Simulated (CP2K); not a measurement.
# Near-edge X-ray absorption of hydroxyacetonitrile by TDDFT

Wanted: line positions and strengths at the C K and N K edges of hydroxyacetonitrile.

Main program and level: CP2K 2026.2; linear-response TDDFT with core-valence separation, all-electron GAPW.

## 1. Starting point

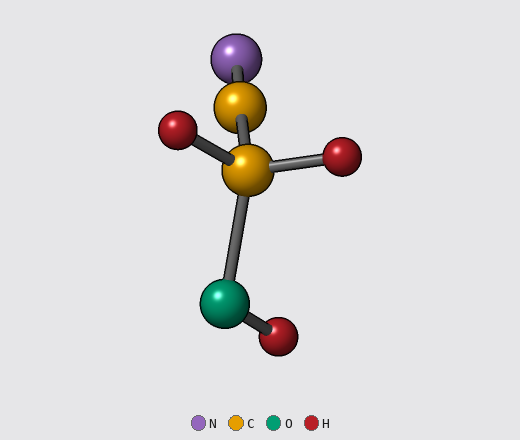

Start, viewed from a free direction; nitrogen purple, carbon orange, oxygen teal, hydrogen red.

Bond lengths: N1–C2 1.161 Å, C2–C3 1.471 Å, C3–O4 1.430 Å, C3–H5 1.094 Å, C3–H6 1.094 Å, O4–H7 0.974 Å. Angles: N1–C2–C3 178.6°, C2–C3–O4 111.9°, C2–C3–H5 110.6°, C2–C3–H6 110.7°, O4–C3–H5 107.7°, O4–C3–H6 107.9°, H5–C3–H6 107.9°, C3–O4–H7 107.4°.

## 2. Relaxing the start structure

The start structure is a rough guess, built from the bonding pattern.

run.inp

```
&GLOBAL
  PROJECT mol
  RUN_TYPE GEO_OPT
  PRINT_LEVEL LOW
  PREFERRED_DIAG_LIBRARY SCALAPACK
&END GLOBAL
&MOTION
  &GEO_OPT
    OPTIMIZER BFGS
    MAX_ITER 60
    MAX_FORCE 6.0E-4
    MAX_DR 6.0E-3
    RMS_DR 3.0E-3
  &END GEO_OPT
&END MOTION
&FORCE_EVAL
  &DFT
    BASIS_SET_FILE_NAME BASIS_MOLOPT_UZH
    POTENTIAL_FILE_NAME POTENTIAL_UZH
    CHARGE 0
    &MGRID
      CUTOFF 320
      REL_CUTOFF 40
    &END MGRID
    &SCF
      EPS_SCF 1.0E-6
      MAX_SCF 60
    &END SCF
    &XC
      &XC_FUNCTIONAL PBE
      &END XC_FUNCTIONAL
    &END XC
  &END DFT
  &SUBSYS
    &CELL
      ABC 11 11 11
      PERIODIC XYZ
    &END CELL
    &TOPOLOGY
      &CENTER_COORDINATES
      &END CENTER_COORDINATES
    &END TOPOLOGY
    &COORD
      N     2.191800   -0.551800    0.138500
      C     1.123700   -0.105200    0.049900
      C    -0.238900    0.441600   -0.033200
      O    -1.185900   -0.545000   -0.450100
      H    -0.279200    1.265400   -0.751900
      H    -0.560400    0.826800    0.939200
      H    -1.051100   -1.331800    0.107700
    &END COORD
    &KIND N
      BASIS_SET TZV2P-MOLOPT-PBE-GTH-q5
      POTENTIAL GTH-PBE-q5
    &END KIND
    &KIND C
      BASIS_SET TZV2P-MOLOPT-PBE-GTH-q4
      POTENTIAL GTH-PBE-q4
    &END KIND
    &KIND O
      BASIS_SET TZV2P-MOLOPT-PBE-GTH-q6
      POTENTIAL GTH-PBE-q6
    &END KIND
    &KIND H
      BASIS_SET TZV2P-MOLOPT-PBE-GTH-q1
      POTENTIAL GTH-PBE-q1
    &END KIND
  &END SUBSYS
&END FORCE_EVAL
```

The run is started by

```sh
OMP_NUM_THREADS=2 cp2k.psmp -i run.inp -o run.out
```

Numbers of over 12 decimals in the logs are rounded to 6 here.

What it wrote:

```text
 [... set-up and first SCF ...]
    15 DIIS/Diag.  0.37E-06    0.8     0.00000053       -39.0890407001 -7.77E-12
  *** SCF run converged in    15 steps ***
  Electronic density on regular grids:        -22.0000000230       -0.0000000230
  Core density on regular grids:               21.9999999988       -0.0000000012
  Total charge density on r-space grids:       -0.0000000242
  Total charge density g-space grids:          -0.0000000242
  Overlap energy of the core charge distribution:               6.8465e-06
[...]
Total charge density on r-space grids:        0.0000000881
  Total charge density g-space grids:           0.0000000881
  Overlap energy of the core charge distribution:               6.3819e-06
  Self energy of the core charge distribution:                -97.271522
  Core Hamiltonian energy:                                     28.775214
  Hartree energy:                                              39.887799
  Exchange-correlation energy:                                -10.481835
  Total energy:                                               -39.090337
 ENERGY| Total FORCE_EVAL ( QS ) energy [hartree]            -39.090337
```

Run time: 97 s. Hardware: 2 threads of Arm Neoverse V1, shared host; peak memory 0.74 GiB; 2.7 min of CPU time.

The optimisation converged. Bond lengths (Å): N1–C2 1.164, C2–C3 1.469, C3–O4 1.428, C–H 1.098 to 1.104, O–H 0.974.

## 3. C K edge, PBEh(45%), aug-cc-pVDZ

One atom of each bonding pattern is excited: C2 (bonded to C and N) and C3 (bonded to C, O and 2 H).

run.inp

```
&GLOBAL
  PROJECT mol
  RUN_TYPE ENERGY
  PRINT_LEVEL LOW
  PREFERRED_DIAG_LIBRARY SCALAPACK
&END GLOBAL
&FORCE_EVAL
  &DFT
    BASIS_SET_FILE_NAME EMSL_BASIS_SETS
    POTENTIAL_FILE_NAME POTENTIAL
    AUTO_BASIS RI_XAS MEDIUM
    CHARGE 0
    &MGRID
      CUTOFF 300
      REL_CUTOFF 50
      NGRIDS 5
    &END MGRID
    &QS
      METHOD GAPW
    &END QS
    &POISSON
      PERIODIC NONE
      PSOLVER WAVELET
    &END POISSON
    &SCF
      SCF_GUESS ATOMIC
      EPS_SCF 1.0E-07
      MAX_SCF 60
    &END SCF
    &XC
      &XC_FUNCTIONAL
        &HYB_GGA_XC_PBEH
          _BETA 0.45
        &END HYB_GGA_XC_PBEH
      &END XC_FUNCTIONAL
      &HF
        FRACTION 0.45
        &MEMORY
          MAX_MEMORY 4800
        &END MEMORY
      &END HF
    &END XC
    &XAS_TDP
      &DONOR_STATES
        DEFINE_EXCITED BY_INDEX
        ATOM_LIST 2 3
        STATE_TYPES 1s 1s
        N_SEARCH 4
        LOCALIZE
      &END DONOR_STATES
      TAMM_DANCOFF T
      N_EXCITED 30
      GRID C 150 200
      &KERNEL
        RI_REGION 3
        &XC_FUNCTIONAL
          &HYB_GGA_XC_PBEH
            _BETA 0.45
          &END HYB_GGA_XC_PBEH
        &END XC_FUNCTIONAL
        &EXACT_EXCHANGE
          FRACTION 0.45
        &END EXACT_EXCHANGE
      &END KERNEL
    &END XAS_TDP
    &LOCALIZE
    &END LOCALIZE
  &END DFT
  &SUBSYS
    &CELL
      ABC 12 12 12
      PERIODIC NONE
    &END CELL
    &TOPOLOGY
      &CENTER_COORDINATES
      &END CENTER_COORDINATES
    &END TOPOLOGY
    &COORD
      N     2.183340   -0.562324    0.122900
      C     1.128398   -0.075728    0.054841
      C    -0.245933    0.436054   -0.025302
      O    -1.157090   -0.569383   -0.471771
      H    -0.294905    1.247125   -0.764342
      H    -0.530890    0.856891    0.954751
      H    -1.082920   -1.332636    0.128922
    &END COORD
    &KIND N
      BASIS_SET aug-cc-pVDZ
      POTENTIAL ALL
    &END KIND
    &KIND C
      BASIS_SET aug-cc-pVDZ
      POTENTIAL ALL
    &END KIND
    &KIND O
      BASIS_SET aug-cc-pVDZ
      POTENTIAL ALL
    &END KIND
    &KIND H
      BASIS_SET aug-cc-pVDZ
      POTENTIAL ALL
    &END KIND
  &END SUBSYS
&END FORCE_EVAL
```

What it wrote:

```text
[banner, memory and clock lines left out]
 [... set-up lines ...]
 [... banner ...]
 TOTAL NUMBERS AND MAXIMUM NUMBERS
  Total number of            - Atomic kinds:                                   4
                             - Atoms:                                          7
                             - Shell sets:                                    47
                             - Shells:                                        51
                             - Primitive Cartesian functions:                 89
                             - Cartesian basis functions:                    127
                             - Spherical basis functions:                    119
  Maximum angular momentum of the orbital basis functions:                     2
 SCF PARAMETERS         Density guess:                                    ATOMIC
                        max_scf:                                              60
                        max_scf_history:                                       0
                        max_diis:                                              4
                        eps_scf:                                        1.00E-07
                        eps_scf_history:                                0.00E+00
                        eps_diis:                                       1.00E-01
                        eps_eigval:                                     1.00E-05
                        level_shift [a.u.]:                             0.000000
                        Mixing method:                           DIRECT_P_MIXING
                        No outer SCF
 Extrapolation method: initial_guess
 Number of electrons:                                                         30
 Number of occupied orbitals:                                                 15
 Number of molecular orbitals:                                                15
 Number of orbital functions:                                                119
 Number of independent orbital functions:                                    119
 SCF WAVEFUNCTION OPTIMIZATION
  Step     Update method      Time    Convergence         Total energy    Change
     1 P_Mix/Diag. 0.40E+00    7.1     0.43574756      -208.4604244768 -2.08E+02
     2 P_Mix/Diag. 0.40E+00    1.9     0.25480717      -208.0545075267  4.06E-01
     3 P_Mix/Diag. 0.40E+00    1.9     0.17309824      -207.8889808650  1.66E-01
     4 P_Mix/Diag. 0.40E+00    1.9     0.11091259      -207.8190206993  7.00E-02
     5 P_Mix/Diag. 0.40E+00    1.8     0.07171496      -207.7879676612  3.11E-02
     6 DIIS/Diag.  0.58E-02    1.8     0.06276899      -207.7734031360  1.46E-02
     7 DIIS/Diag.  0.13E-02    1.8     0.00273449      -207.7576470724  1.58E-02
     8 DIIS/Diag.  0.14E-02    1.8     0.00129679      -207.7576502069 -3.13E-06
     9 DIIS/Diag.  0.18E-02    1.8     0.00058788      -207.7576498275  3.79E-07
    10 DIIS/Diag.  0.11E-03    1.8     0.00019488      -207.7576509346 -1.11E-06
    11 DIIS/Diag.  0.38E-04    1.9     0.00002024      -207.7576509485 -1.39E-08
    12 DIIS/Diag.  0.33E-04    1.8     0.00000921      -207.7576509488 -3.36E-10
    13 DIIS/Diag.  0.51E-05    1.8     0.00000331      -207.7576509492 -3.53E-10
    14 DIIS/Diag.  0.98E-05    1.8     0.00000288      -207.7576509492  7.02E-12
    15 DIIS/Diag.  0.90E-06    1.9     0.00000043      -207.7576509492 -2.53E-11
    16 DIIS/Diag.  0.36E-06    1.8     0.00000020      -207.7576509492 -7.96E-13
    17 DIIS/Diag.  0.25E-06    1.8     0.00000012      -207.7576509492  2.84E-14
    18 DIIS/Diag.  0.21E-06    1.8     0.00000007      -207.7576509492 -3.13E-13
  *** SCF run converged in    18 steps ***
  Electronic density on regular grids:        -22.5532933294        7.4467066706
  Core density on regular grids:               30.0000000000       -0.0000000000
  Hard and soft densities (Lebedev):         -128.1613411116     -120.7146340685
  Total Rho_soft + Rho1_hard - Rho1_soft      -30.0000003726
  Total charge density (r-space):              -0.0000003726
  Total Rho_soft + Rho0_soft (g-space):        -0.0000004231
  Overlap energy of the core charge distribution:               2.47576e-05
  Self energy of the core charge distribution:               -183.166612
  Core Hamiltonian energy:                                    -27.348275
  Hartree energy:                                              63.222945
  Exchange-correlation energy:                                 -6.391107
  Hartree-Fock Exchange energy:                               -11.776481
  GAPW| Exc from hard and soft atomic rho1:                    -8.969724
  GAPW| local Eh = 1 center integrals:                        -33.328421
  Total energy:                                              -207.757651
  !===========================================================================!
  !                              XAS TDP                                      !
  !    Starting TDDFPT driven X-rays absorption spectroscopy calculations     !
  !===========================================================================!
  # Create and initialize the XAS_TDP environment
 LOCALIZE| The spread relative to a set of orbitals is computed
 LOCALIZE| Orbitals to be localized: Those with index between          1 and        4
 LOCALIZE| Spread defined by the Berry phase operator
 LOCALIZE| Optimal unitary transformation generated by Jacobi algorithm
  XAS_TDP| Reference calculation: Restricted Closed-Shell Kohn-Sham
  XAS_TDP| Tamm-Dancoff Approximation (TDA): On
  XAS_TDP| Transition Dipole Representation: VELOCITY
  XAS_TDP| EPS_PGF_XAS: 1.0E-05 (= EPS_PGF_ORB)
  XAS_TDP| EPS_FILTER: 1.0E-10
  XAS_TDP| Radial Grid(s) Info: Kind,  na,  nr
                                   C, 150, 200
  XAS_TDP| RI Region's Radius:  3.00 Ang
  XAS_TDP| XC Kernel Functional(s) used for the kernel:
 [... set-up lines ...]
  XAS_TDP| Exact Exchange Kernel: Yes
  EXACT_EXCHANGE| Scale: 0.450
  EXACT_EXCHANGE| Potential : Coulomb
  EXACT_EXCHANGE| EPS_SCREENING: 1.0E-08
  XAS_TDP| Overlap matrix occupation:  1.00
  # Localizing core orbitals for better identification
    Spread Functional     sum_in -w_i ln(|z_in|^2)    sum_in w_i(1-|z_in|^2)
                          sum_in w_i(1-|z_in|^2)/n
    Initial Spread (Berry) :                 0.3214098241        0.3210607659
                                             0.0802651915
    Localization by iterative Jacobi rotation
    Localization  for spin   1 converged in      2 iterations
    Spread Functional     sum_in -w_i ln(|z_in|^2)    sum_in w_i(1-|z_in|^2)
                          sum_in w_i(1-|z_in|^2)/n
    Total Spread (Berry) :                   0.3211938994        0.3208453853
                                             0.0802113463
  # Diagonalize localized MOs wrt the KS matrix in the subspace of each excited
    atom for better donor state identification.
  # Assign the relevant subset of the    4  lowest energy MOs to excited atoms
                    Associated    Associated        Distance to   MO spread (Ang^2)
  Spin  MO index    atom index     atom kind    MO center (Ang)   -w_i ln(|z_ij|^2)
     1         3             3             C          8.315E-05           2.755E-02
     1         4             2             C          4.461E-05           2.758E-02
  # Integrating the xc kernel on the atomic grids ...
      Excited atom, natoms in RI_REGION:
                 2                    7
                 3                    7
  # Computing the RI 3-center Coulomb integrals ...
  # Computing the RI 3-center Exchange integrals for batch    1(/   1) of 2 atoms of kind: C
  # Start of calculations for donor state of type 1s for atom   2 of kind C
    The following localized MO(s) have been associated with the donor state(s)
    based on the overlap with the components of a minimal STO basis:
                                             Spin   MO index     overlap(sum)
                                                1          4          0.99677
    The next best overlap for spin 1 is 0.00000 for MO with index    1
    Mulliken population analysis retricted to the associated MO(s) yields:
                                                  Spin  MO index     charge
                                                     1         4      0.997
    Calculations done:
    First singlet XAS excitation energy (eV):                282.201171
  # Start of calculations for donor state of type 1s for atom   3 of kind C
    The following localized MO(s) have been associated with the donor state(s)
    based on the overlap with the components of a minimal STO basis:
                                             Spin   MO index     overlap(sum)
                                                1          3          0.99433
    The next best overlap for spin 1 is 0.00000 for MO with index    1
    Mulliken population analysis retricted to the associated MO(s) yields:
                                                  Spin  MO index     charge
                                                     1         3      0.994
    Calculations done:
    First singlet XAS excitation energy (eV):                285.130784
  !===========================================================================!
  !     End of TDDFPT driven X-rays absorption spectroscopy calculations      !
  !===========================================================================!
 ENERGY| Total FORCE_EVAL ( QS ) energy [hartree]           -207.757651
```

Elapsed: 47 s, on 2 threads; peak memory 1.2 GiB; 78 s of CPU time.

119 basis functions. The leading line of an atom is its first one with 35 % of the strongest within 2.5 eV of its lowest line over the strength cut. The first lines with a strength over 0.0015, states within 0.01 eV together:

| atom | energy (eV) | states | strength, one atom |
| --- | --- | --- | --- |
| C2 (bonded to C and N) | 282.20 | 1 | 0.0491 |
|  | 282.51 | 1 | 0.0568 |
|  | 286.07 | 1 | 0.0050 |
|  | 286.92 | 1 | 0.0020 |
|  | 287.52 | 1 | 0.0064 |
|  | 287.73 | 1 | 0.0028 |
|  | 287.94 | 1 | 0.0050 |
| C3 (bonded to C, O and 2 H) | 285.13 | 1 | 0.0232 |
|  | 286.36 | 1 | 0.0113 |
|  | 286.55 | 1 | 0.0032 |
|  | 287.28 | 1 | 0.0149 |
|  | 287.61 | 1 | 0.0254 |
|  | 288.33 | 1 | 0.0220 |
|  | 288.52 | 1 | 0.0042 |

On this uncorrected scale the thresholds (GW2X ionisation energy less its shift, from the run below) lie at C2 287.5 and C3 289.0 eV; lines above them are discretised continuum.

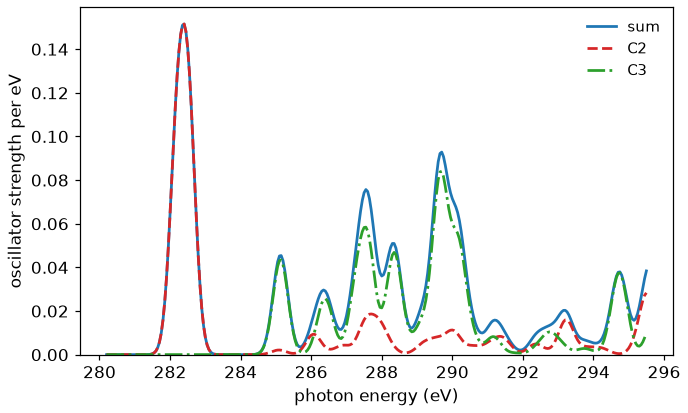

The C K spectrum of all atoms, Gaussian full width 0.5 eV.

## 4. GW2X correction, C K edge

Changed: GW2X switched on. The orbitals of the earlier run with this functional and basis are copied in, so most of the SCF is skipped.

run.inp, as its differences from that of step 3:

```diff
@@ -25,3 +25,3 @@
     &SCF
-      SCF_GUESS ATOMIC
+      SCF_GUESS RESTART
       EPS_SCF 1.0E-07
@@ -64,2 +64,4 @@
       &END KERNEL
+      &GW2X
+      &END GW2X
     &END XAS_TDP
```

What it wrote:

```text
 [... SCF ...]
 Total energy:                                              -207.757651
 [...]
  # Start of calculations for donor state of type 1s for atom   2 of kind C
    The following localized MO(s) have been associated with the donor state(s)
    based on the overlap with the components of a minimal STO basis:
                                             Spin   MO index     overlap(sum)
                                                1          4          0.99677
    The next best overlap for spin 1 is 0.00000 for MO with index    1
    Mulliken population analysis retricted to the associated MO(s) yields:
                                                  Spin  MO index     charge
                                                     1         4      0.997
    - GW2X correction for donor MO with spin  1 and MO index    4:
                             iteration                convergence (eV)
                                     1                       10.950896
                                     2                        1.415203
                                     3                        0.010958
                                     4                        0.000001
      Final GW2X shift for this donor MO (eV):   6.756978
    Calculations done:
    First singlet XAS excitation energy (eV):                288.958150
    Ionization potentials for XPS (GW2X):                    294.252875
  # Start of calculations for donor state of type 1s for atom   3 of kind C
    The following localized MO(s) have been associated with the donor state(s)
    based on the overlap with the components of a minimal STO basis:
                                             Spin   MO index     overlap(sum)
                                                1          3          0.99433
    The next best overlap for spin 1 is 0.00000 for MO with index    1
    Mulliken population analysis retricted to the associated MO(s) yields:
                                                  Spin  MO index     charge
                                                     1         3      0.994
    - GW2X correction for donor MO with spin  1 and MO index    3:
                             iteration                convergence (eV)
                                     1                       11.308672
                                     2                        1.213054
                                     3                        0.006970
      Final GW2X shift for this donor MO (eV):   6.550218
    Calculations done:
    First singlet XAS excitation energy (eV):                291.681001
    Ionization potentials for XPS (GW2X):                    295.557129
  !===========================================================================!
  !     End of TDDFPT driven X-rays absorption spectroscopy calculations      !
  !===========================================================================!
 ENERGY| Total FORCE_EVAL ( QS ) energy [hartree]           -206.790297
```

Wall time 17 s (2 threads); peak memory 1.2 GiB.

The closing ENERGY line (-206.790 Ha) differs from the SCF total energy (-207.758 Ha); it is printed after the GW2X step and isn't used here.

Against PBEh(45%) in aug-cc-pVDZ, the leading lines move by +6.76 eV (C2, to 288.96) and +6.55 eV (C3, to 291.68).

| atom | GW2X shift (eV) | core ionisation energy (eV) | leading line (eV) | term value (eV) |
| --- | --- | --- | --- | --- |
| C2 | 6.76 | 294.25 | 288.96 | 5.29 |
| C3 | 6.55 | 295.56 | 291.68 | 3.88 |

[end of part 1 of 3]

[Banner, clock and machine lines of the logs are left out without a mark of their own.]

[Logs are printed without paths, hosts, clocks, repeated set-up lines and the standing remarks that a program may print on its own settings, such as how far it seeks lower states.]

[Hosts, paths, dates, database ids (printed as entryN), source tags and the programs' standing remarks are cut or masked in the printed files.]
